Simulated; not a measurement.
# Li4Si: a trial structure relaxed, part 3 of 3

Aim: relax a trial structure of Li4Si and see where it ends.

DFT PBE, scalar-relativistic, plane waves, PAW. Earlier steps stand in the parts before.

### Step 4. Full relaxation

The end of the coarse run is made exact in the group found at a tolerance of 0.06 Å and reduced to its primitive cell, now 5 atoms.

Contents of input.yaml:

```yaml
crystal:
  lattice:
    - [6.2695817177, 0.0, 0.0]
    - [0.0, 6.2695817177, 0.0]
    - [0.0, 0.0, 2.6697266001]
  atoms:
    - { symbol: Li, position: [0.2748080284, 0.2748080284, 0.5] }
    - { symbol: Li, position: [0.7251919716, 0.7251919716, 0.5] }
    - { symbol: Li, position: [0.7251919716, 0.2748080284, 0.5] }
    - { symbol: Li, position: [0.2748080284, 0.7251919716, 0.5] }
    - { symbol: Si, position: [0.0, 0.0, 0.5] }
basis:
  ecutwfc: 420
kpoints:
  mp_grid: { grid: [6, 6, 14] }
hamiltonian:
  xc: pbe
scf:
  occupations: { method: gaussian, width: 0.1 }
output:
  forces: true
  stress: true
  eigenvalues: true
  write_density: true
  write_potential: true
  elf: true
  volumetric_format: npy
relax:
  adjacent_minimum: "off"
  f_tol: 0.01
  max_steps: 80
  cell: { stress_tol: 0.05 }
```

Launch:

```console
dft run input.yaml --threads 1 --pin off --max-ram 2560MiB --backend cpu --events-out ev --progress --plain --runs-dir out
```

The log of the run:

```text
Warning: RAYON_NUM_THREADS=1 ignored (pool sized by the plan → 1); use --threads N
Engine: dft, x86_64-unknown-linux-gnu
Pseudopotentials: kind: paw
Pseudopotential: Li, paw, valence charge 3, recommended cutoff 420 eV (normal), Li.paw
Pseudopotential: Si, paw, valence charge 4, recommended cutoff 420 eV (normal), Si.paw
Functional definition: PBE
  parameter kappa = 0.804
  parameter beta = 0.06672455060314922
  exchange = pbe_x(kappa = kappa, mu = beta*pi^2/3)
  correlation = pbe_c(beta = beta)
Crystal: 5 atoms, lattice volume = 104.941 Å³
Basis set: ecut = 420 eV, 2077 PW (Γ), exchange–correlation on 90×90×36 points (8 copies of the dense FFT grid, shifted against one another)
Bands: 13, of which v1, the nominal top of the filled ones, is band 8 counted from 1 (7 counted from 0)
Symmetry: 16 space group operations
Space group: P4/mmm (ITA 123), of the structure as read, at distance tolerance 4.7e-5 Å
k-points: 80 of 504
Non-local potential: Li, projectors of the file, l = 0: 3, l = 1: 2, l = 2: 1
Non-local potential: Si, projectors of the file, l = 0: 2, l = 1: 2, l = 2: 2
PAW form: soft (Blöchl's): semilocal exchange-correlation on the pseudo side does not see the compensation charge
PAW one-centre angular grid: Li, 110 points (default); XC on 64 Gauss nodes
PAW one-centre angular grid: Si, 110 points (default); XC on 64 Gauss nodes
Initial density: superposition of atomic densities (neutral atoms: chi_scale 0, normalization atom), corrected by the library's trained network
Initial wavefunctions: pseudopotential atomic-orbital guess
Functional: x = pbe(κ = 0.804, μ = 0.2195149727645171), c = pbe(β = 0.06672455060314922)
SCF iter   1: F=—  HF=-1453.482277 eV  |F-HF|=—  |Δ(HF+E_count)|=         —  Δρ=2.84e-3  dr2=3.03e-2  ethr=1.77e-3  ⟨swp⟩=5.6  Hψ=6338  notcnv=0
preconditioner: auto → none  [metal: Δε(μ)=0.027 eV  Ē_g=5.383 eV  σ=0.100 eV  W_gap=0.15  n_scr=8 (ndim 8)  ℏωp=10.3 eV  f_vac=0.000  D(μ)=1.32/eV (n_scr^D=8)  sad-step TF]
SCF iter   2: F=—  HF=-1453.478278 eV  |F-HF|=—  |Δ(HF+E_count)|=   4.00e-3  Δρ=1.78e-3  dr2=1.17e-2  ethr=1.90e-4  ⟨swp⟩=1.0  Hψ=1680  notcnv=0  defer=1
SCF iter   3: F=—  HF=-1453.477837 eV  |F-HF|=—  |Δ(HF+E_count)|=   4.41e-4  Δρ=1.16e-3  dr2=1.00e-2  ethr=7.31e-5  ⟨swp⟩=1.9  Hψ=1110  notcnv=0  defer=1
SCF iter   4: F=—  HF=-1453.475868 eV  |F-HF|=—  |Δ(HF+E_count)|=   1.97e-3  Δρ=1.92e-4  dr2=5.32e-5  ethr=6.26e-5  ⟨swp⟩=1.9  Hψ=1136  notcnv=0  defer=1
SCF iter   5: F=—  HF=-1453.475848 eV  |F-HF|=—  |Δ(HF+E_count)|=   1.90e-5  Δρ=2.48e-5  dr2=8.74e-7  ethr=3.32e-7  ⟨swp⟩=2.1  Hψ=1293  notcnv=0  defer=1
SCF iter   6: F=-1453.475848 eV  HF=-1453.475848 eV  |F-HF|=8.78e-9  |Δ(HF+E_count)|=   6.66e-8  Δρ=5.58e-6  dr2=2.45e-8  ethr=6.25e-10  ⟨swp⟩=10.5  Hψ=7180  notcnv=0
SCF 1 converged in 6 iterations: F = -1453.475848 eV  dr2 = 2.45e-8
relax step   1: F+E_penalty+E_count = -1453.47584841 eV  Δ(F+E_penalty+E_count) = +0.000e0 eV  max|allowed force component| = 7.433e-2 eV/Å  Δτ_max = 0.0000 Å  P = +0.105 GPa  Ω = 104.941 Å³  (6 SCF iters, dr2 threshold 1.00e-7 eV, accepted)
Crystal: 5 atoms, lattice volume = 103.367 Å³
Basis set: ecut = 420 eV, 2053 PW (Γ), exchange–correlation on 90×90×36 points (8 copies of the dense FFT grid, shifted against one another)
Initial density: handed on by an earlier stage of this run
Initial wavefunctions: those handed on with the density
iter 1 solved again at ethr=2.94e-4 eV; its pass at ethr=3.10e-3 eV (dr2=4.70e-2 eV) is discarded
SCF iter   1: F=—  HF=-1453.492401 eV  |F-HF|=—  |Δ(HF+E_count)|=         —  Δρ=2.77e-3  dr2=4.94e-2  ethr=2.94e-4  ⟨swp⟩=1.0  Hψ=7106  notcnv=0
preconditioner: auto → none  [metal: Δε(μ)=0.018 eV  Ē_g=5.371 eV  σ=0.100 eV  W_gap=0.10  n_scr=8 (ndim 8)  ℏωp=10.3 eV  f_vac=0.000  D(μ)=1.29/eV (n_scr^D=8)]
SCF iter   2: F=—  HF=-1453.493341 eV  |F-HF|=—  |Δ(HF+E_count)|=   9.40e-4  Δρ=2.78e-3  dr2=5.71e-2  ethr=2.94e-4  ⟨swp⟩=2.1  Hψ=1722  notcnv=0
SCF iter   3: F=—  HF=-1453.481612 eV  |F-HF|=—  |Δ(HF+E_count)|=   1.17e-2  Δρ=3.86e-4  dr2=2.31e-4  ethr=2.94e-4  ⟨swp⟩=1.1  Hψ=1561  notcnv=0
SCF iter   4: F=—  HF=-1453.481537 eV  |F-HF|=—  |Δ(HF+E_count)|=   7.43e-5  Δρ=7.82e-5  dr2=6.78e-6  ethr=1.44e-6  ⟨swp⟩=2.0  Hψ=1342  notcnv=0
SCF iter   5: F=—  HF=-1453.481538 eV  |F-HF|=—  |Δ(HF+E_count)|=   5.35e-7  Δρ=2.93e-5  dr2=7.90e-7  ethr=3.12e-9  ⟨swp⟩=11.0  Hψ=7779  notcnv=0
SCF iter   6: F=-1453.481538 eV  HF=-1453.481538 eV  |F-HF|=1.05e-9  |Δ(HF+E_count)|=   9.28e-8  Δρ=2.91e-6  dr2=1.04e-8  ethr=3.12e-9  ⟨swp⟩=8.7  Hψ=6092  notcnv=0
SCF 2 converged in 6 iterations: F = -1453.481538 eV  dr2 = 1.04e-8
relax step   2: F+E_penalty+E_count = -1453.48153810 eV  Δ(F+E_penalty+E_count) = -5.690e-3 eV  max|allowed force component| = 2.511e-2 eV/Å  Δτ_max = 0.0394 Å  P = +0.037 GPa  Ω = 103.367 Å³  energy of the carried Pulay correction = +4.229e-5 eV  (6 SCF iters, dr2 threshold 5.00e-7 eV, accepted)
Crystal: 5 atoms, lattice volume = 104.010 Å³
iter 1 solved again at ethr=3.24e-5 eV; its pass at ethr=3.10e-3 eV (dr2=5.18e-3 eV) is discarded
SCF iter   1: F=—  HF=-1453.483717 eV  |F-HF|=—  |Δ(HF+E_count)|=         —  Δρ=8.40e-4  dr2=5.13e-3  ethr=3.24e-5  ⟨swp⟩=1.0  Hψ=6579  notcnv=0
preconditioner: auto → none  [metal: Δε(μ)=0.056 eV  Ē_g=5.439 eV  σ=0.100 eV  W_gap=0.31  n_scr=8 (ndim 8)  ℏωp=10.3 eV  f_vac=0.000  D(μ)=1.42/eV (n_scr^D=8)]
SCF iter   2: F=—  HF=-1453.483933 eV  |F-HF|=—  |Δ(HF+E_count)|=   2.16e-4  Δρ=9.29e-4  dr2=6.32e-3  ethr=3.21e-5  ⟨swp⟩=2.0  Hψ=1294  notcnv=0
SCF iter   3: F=—  HF=-1453.482645 eV  |F-HF|=—  |Δ(HF+E_count)|=   1.29e-3  Δρ=1.15e-4  dr2=4.45e-5  ethr=3.21e-5  ⟨swp⟩=1.7  Hψ=1146  notcnv=0
SCF iter   4: F=—  HF=-1453.482615 eV  |F-HF|=—  |Δ(HF+E_count)|=   3.01e-5  Δρ=2.95e-5  dr2=7.26e-7  ethr=2.78e-7  ⟨swp⟩=2.0  Hψ=1280  notcnv=0
SCF iter   5: F=—  HF=-1453.482615 eV  |F-HF|=—  |Δ(HF+E_count)|=   1.78e-7  Δρ=6.33e-6  dr2=8.40e-8  ethr=2.46e-10  ⟨swp⟩=9.4  Hψ=6857  notcnv=0
SCF iter   6: F=-1453.482615 eV  HF=-1453.482615 eV  |F-HF|=1.19e-10  |Δ(HF+E_count)|=   1.39e-8  Δρ=1.16e-6  dr2=9.83e-10  ethr=2.46e-10  ⟨swp⟩=7.1  Hψ=4527  notcnv=0
SCF 3 converged in 6 iterations: F = -1453.482615 eV  dr2 = 9.83e-10
relax step   3: F+E_penalty+E_count = -1453.48261519 eV  Δ(F+E_penalty+E_count) = -1.077e-3 eV  max|allowed force component| = 1.114e-3 eV/Å  Δτ_max = 0.0131 Å  P = +0.021 GPa  Ω = 104.010 Å³  energy of the carried Pulay correction = +2.494e-5 eV  (6 SCF iters, dr2 threshold 3.94e-8 eV, accepted)
Initial wavefunctions: pseudopotential atomic-orbital guess (no wavefunctions were taken with the density)
iter 1 solved again at ethr=1.09e-8 eV; its pass at ethr=3.10e-3 eV (dr2=1.74e-6 eV) is discarded
SCF iter   1: F=—  HF=-1453.482612 eV  |F-HF|=—  |Δ(HF+E_count)|=         —  Δρ=3.00e-6  dr2=2.10e-9  ethr=1.09e-8  ⟨swp⟩=3.8  Hψ=9388  notcnv=0
preconditioner: auto → none  [metal: Δε(μ)=0.047 eV  Ē_g=5.421 eV  σ=0.100 eV  W_gap=0.25  n_scr=8 (ndim 8)  ℏωp=10.3 eV  f_vac=0.000  D(μ)=1.42/eV (n_scr^D=8)]
SCF iter   2: F=—  HF=-1453.482590 eV  |F-HF|=—  |Δ(HF+E_count)|=   2.25e-5  Δρ=1.57e-6  dr2=6.09e-10  ethr=1.31e-11  ⟨swp⟩=3.3  Hψ=1986  notcnv=0
SCF iter   3: F=—  HF=-1453.482590 eV  |F-HF|=—  |Δ(HF+E_count)|=   3.36e-9  Δρ=7.74e-7  dr2=4.64e-10  ethr=3.81e-12  ⟨swp⟩=2.0  Hψ=1354  notcnv=0
SCF iter   4: F=—  HF=-1453.482590 eV  |F-HF|=—  |Δ(HF+E_count)|=  6.44e-10  Δρ=4.23e-7  dr2=1.31e-10  ethr=2.90e-12  ⟨swp⟩=2.0  Hψ=1270  notcnv=0
SCF iter   5: F=-1453.482590 eV  HF=-1453.482590 eV  |F-HF|=3.68e-11  |Δ(HF+E_count)|=  2.18e-10  Δρ=1.85e-7  dr2=2.47e-11  ethr=1.00e-12  ⟨swp⟩=4.1  Hψ=4110  notcnv=0
SCF 4 converged in 5 iterations: F = -1453.482590 eV  dr2 = 2.47e-11
relax step   4: F+E_penalty+E_count = -1453.48258987 eV  Δ(F+E_penalty+E_count) = +2.531e-5 eV  max|allowed force component| = 1.111e-3 eV/Å  Δτ_max = 0.0000 Å  P = +0.021 GPa  Ω = 104.010 Å³  stress off target by 2.90e-2 GPa  SCF on the basis re-selected at this cell (its energy is not comparable with the rows above)  (5 SCF iters)
basis re-selected at this cell: Δ(F+E_penalty+E_count) = +2.531e-5 eV, ΔP = -0.000 GPa vs the last step (what re-selecting the basis moved, of the pressure what is left beyond the Pulay correction that the steps carried, after the strain that the cell walked since its last selection, with what the two solves' SCF thresholds leave and, on support functions, any second-order correction that the steps lacked; it is no measure of the basis error at this ecutwfc). This SCF's stress stands 2.90e-2 GPa from its target on what of the cell is left free (relax.cell.stress_tol is 5.00e-2 GPa) and its largest allowed force component is 1.11e-3 eV/Å (relax.f_tol is 1.00e-2 eV/Å): within both
SCF converged after 5 iterations
Free energy (F): -1453.482590 eV
Harris-Foulkes:  -1453.482590 eV  (|F-HF|=3.68e-11)
Internal energy: -1453.475496 eV  (E = F + TS)
E sigma→0 (E₀):  -1453.479043 eV
Entropy (-TS):   -0.007094 eV (-1.419 meV/atom)
Fermi energy:    1.991591 eV
--- Per-component energies (eV) ---
  E_band       = -368.014547
  E_kinetic    = 123.669056
  E_local      = -594.127110  (includes V_loc(G=0)·N_el)
  E_nonlocal   = -106.718698
  E_hartree    = 179.985167
  E_xc         = -95.194183
  E_vxc        = -98.153291  (∫ρ·V_xc dr)
  E_paw        = -596.343282  (= ΣΔE_a)
  E_vpaw       = -52.654939  (= ΣTr[D̂ρ^β])
  E_aug_tail   = 0.000067  (compensation charges beyond the density's cutoff)
  E_ewald      = -364.746512
  E_smearing   = -0.007094  (= −TS)
  E_closure    = 0.000000  (closes the sum)
  Σ components = -1453.482590   (vs F -1453.482590, Δ=0.00e0)
--- Forces (eV/Å), atoms counted from 1 ---
  atom   1  Li     0.00111128     0.00111128     0.00000000
  atom   2  Li    -0.00111128    -0.00111128     0.00000000
  atom   3  Li    -0.00111128     0.00111128     0.00000000
  atom   4  Li     0.00111128    -0.00111128     0.00000000
  atom   5  Si     0.00000000     0.00000000     0.00000000
  max |Σ_I F_I| component: 6.94e-18 eV/Å
--- Stress (GPa, compression-positive) ---
        0.016355       0.000000       0.000000
        0.000000       0.016355       0.000000
        0.000000       0.000000       0.028960
  P = ⅓ Tr σ = 0.0206 GPa (0.206 kbar)
--- Band table (eV; the first three rows and the last of 80) ---
  k-point 0: bands = ["-44.9238", "-44.9143", "-44.9143", "-44.9052", "-6.8956", "-0.6516", "-0.5890", "-0.5890", "1.0869", "3.2547", "3.2547", "3.9560", "5.6699"]
  k-point 1: bands = ["-44.9224", "-44.9129", "-44.9129", "-44.9039", "-6.7935", "-0.5644", "-0.4982", "-0.4982", "1.1938", "3.3322", "3.3322", "4.0545", "5.7178"]
  k-point 2: bands = ["-44.9185", "-44.9091", "-44.9091", "-44.9002", "-6.4876", "-0.3045", "-0.2272", "-0.2272", "1.5136", "3.5593", "3.5593", "4.3385", "5.8548"]
  k-point 79: bands = ["-44.8944", "-44.8870", "-44.8870", "-44.8799", "-2.4355", "-1.2767", "2.7840", "2.7840", "2.9524", "3.2152", "3.2152", "5.0998", "6.8640"]
--- Relaxed structure (3 steps of the walk, 3 accepted, 1 SCFs on fresh bases) ---
  F+E_penalty+E_count = -1453.48258987 eV   max|allowed force component| = 1.111e-3 eV/Å   (the final SCF, on the basis selected at the relaxed cell)
  cell:  # Å, volume = 104.0097 Å³
    - [6.265799458319065, 3.8399214245512572e-34, 0.0]
    - [3.8399214245512572e-34, 6.265799458319065, 0.0]
    - [0.0, 0.0, 2.6492365238238795]
  atoms:
    - { symbol: Li, position: [0.27776873338798475, 0.27776873338798475, 0.5] }
    - { symbol: Li, position: [0.7222312666120154, 0.7222312666120154, 0.5] }
    - { symbol: Li, position: [0.7222312666120154, 0.27776873338798475, 0.5] }
    - { symbol: Li, position: [0.2777687333879847, 0.7222312666120154, 0.5] }
    - { symbol: Si, position: [-7.863970643706733e-34, -1.6601332153429752e-19, 0.5] }
```

Wall time 30 s (1 thread of AMD EPYC 7B13 (Zen 3), shared host); peak memory 0.48 GiB.

Relaxation path:

```csv
step,energy from step 1 (eV/cell),largest force component (eV/Å),pressure (GPa),volume (Å³)
1,0.0000,0.0743,0.11,104.94
2,-0.0057,0.0251,0.04,103.37
3,-0.0068,0.0011,0.02,104.01
4,-0.0067,0.0011,0.02,104.01
```

Step 1 is the start. Step 4 repeats the geometry before it on a plane-wave basis chosen anew for that cell, so its energy need not be comparable with the rows above.

|  | before | after | change |
| --- | --- | --- | --- |
| a (Å) | 6.270 | 6.266 | -0.1 % |
| b (Å) | 6.270 | 6.266 | -0.1 % |
| c (Å) | 2.670 | 2.649 | -0.8 % |
| volume (Å³/atom) | 20.99 | 20.80 | -0.9 % |
| shortest distance (Å) | 2.437 | 2.461 | +1.0 % |
| space group (0.01 Å) | P4/mmm | P4/mmm | same |

The run keeps the 16 symmetry operations of the start, so it could not have lowered the symmetry.

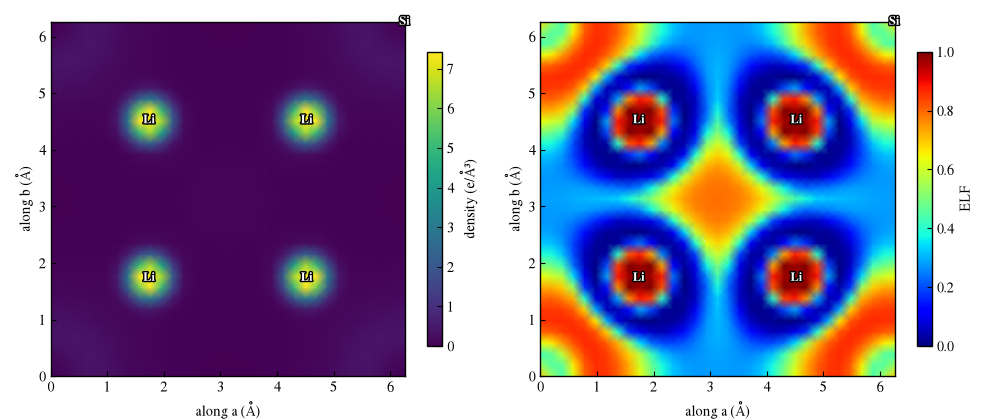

Density (left) and ELF (right) in a lattice plane of the grid's cell (edges 6.27 and 6.27 Å, at 0.500 of the third edge), which holds Li and Si. Only atoms in the plane are labelled; the density scale stops at 7.43 e/Å³. Both are smooth fields of the valence electrons: close to the nuclei they are not physical.

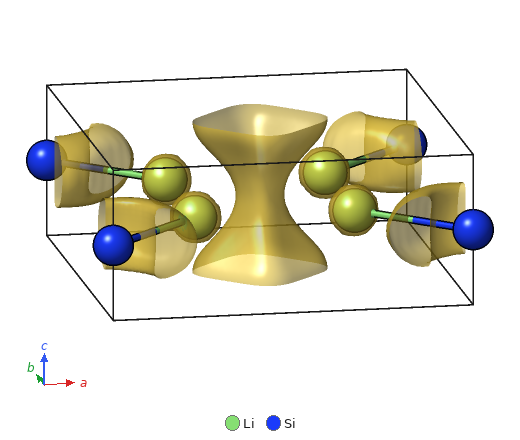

Surface of ELF = 0.77, drawn in one cell.

The highest ELF values outside the cores: 0.87 on the Si–Li line, 1.1 Å from Si; 0.83 between the atoms, 2.4 Å from Li.

### Step 5. Changed: mp_grid.shift [0.5, 0.5, 0.5], dispersion d3bjatm, lower_state_search standard

Contents of input.yaml:

```yaml
crystal:
  lattice:
    - [6.2657994583, 0.0, 0.0]
    - [0.0, 6.2657994583, 0.0]
    - [0.0, 0.0, 2.6492365238]
  atoms:
    - { symbol: Li, position: [0.2777687334, 0.2777687334, 0.5] }
    - { symbol: Li, position: [0.7222312666, 0.7222312666, 0.5] }
    - { symbol: Li, position: [0.7222312666, 0.2777687334, 0.5] }
    - { symbol: Li, position: [0.2777687334, 0.7222312666, 0.5] }
    - { symbol: Si, position: [0.0, 0.0, 0.5] }
basis:
  ecutwfc: 420
kpoints:
  mp_grid: { grid: [6, 6, 14], shift: [0.5, 0.5, 0.5] }
hamiltonian:
  xc: pbe
  dispersion: d3bjatm
scf:
  occupations: { method: gaussian, width: 0.1 }
  lower_state_search: standard
output:
  forces: true
  eigenvalues: true
  stress: true
```

Launch:

```console
dft run input.yaml --threads 1 --pin off --max-ram 2560MiB --backend cpu --events-out ev --progress --plain --runs-dir out
```

The log of the run, shortened:

```text
Warning: RAYON_NUM_THREADS=1 ignored (pool sized by the plan → 1); use --threads N
[...]
[... 4 set-up lines as earlier in the session ...]
[...]
Crystal: 5 atoms, lattice volume = 104.010 Å³
[...]
  atom   4  Li     0.00691825    -0.00691825     0.00000000
  atom   5  Si     0.00000000     0.00000000     0.00000000
[...]
--- Stress (GPa, compression-positive) ---
       -1.113762       0.000000       0.000000
        0.000000      -1.113762       0.000000
        0.000000       0.000000      -2.115105
  P = ⅓ Tr σ = -1.4475 GPa (-14.475 kbar)
--- Band table (eV; the first three rows and the last of 42) ---
  k-point 0: bands = ["-44.9053", "-44.8960", "-44.8960", "-44.8870", "-6.9406", "-0.8626", "-0.6754", "-0.3168", "1.2367", "2.8837", "3.3713", "4.4220", "5.7915"]
[...]
```

It took 3.5 s on 1 thread of AMD EPYC 7B13 (Zen 3), shared host; peak memory 0.41 GiB.

```csv
run,ending,energy change,pressure (GPa),gap (eV),force (eV/Å),cycles,time
step 4,converged,0,0.0,0.00,0.00,-,30 s
variant,converged,-168.0 meV/atom (dispersion and other settings together),-1.4,0.00,0.01,7,3.5 s
```

Changing the k-point mesh, dispersion term and search for lower states moves the energy by -168.0 meV/atom, and the pressure goes from 0.0 to -1.4 GPa.

### Step 6. Summary of results

What follows sums up all 3 parts. Changes of volume or cell count from the first structure of part 1.

```
                              quantity                                                                      value
symmetry at the end (tolerance 0.05 Å)                                               space group P4/mmm (No. 123)
                     conventional cell  a = 6.266 Å, b = 6.266 Å, c = 2.649 Å, α = 90.00°, β = 90.00°, γ = 90.00°
                                volume                                                              20.80 Å³/atom
              energy over the elements                                                              +0.22 eV/atom
                       gap on the mesh                                                               none (metal)
```

In words: The symmetry goes from space group P4_2/mcm (No. 132) to space group P4/mmm (No. 123), and the volume per atom grows by 42.3 % from the first guess. The formation energy is positive, so the separate elements lie lower. No finished test with a distortion of lower symmetry is shown, so the end may be a saddle point.
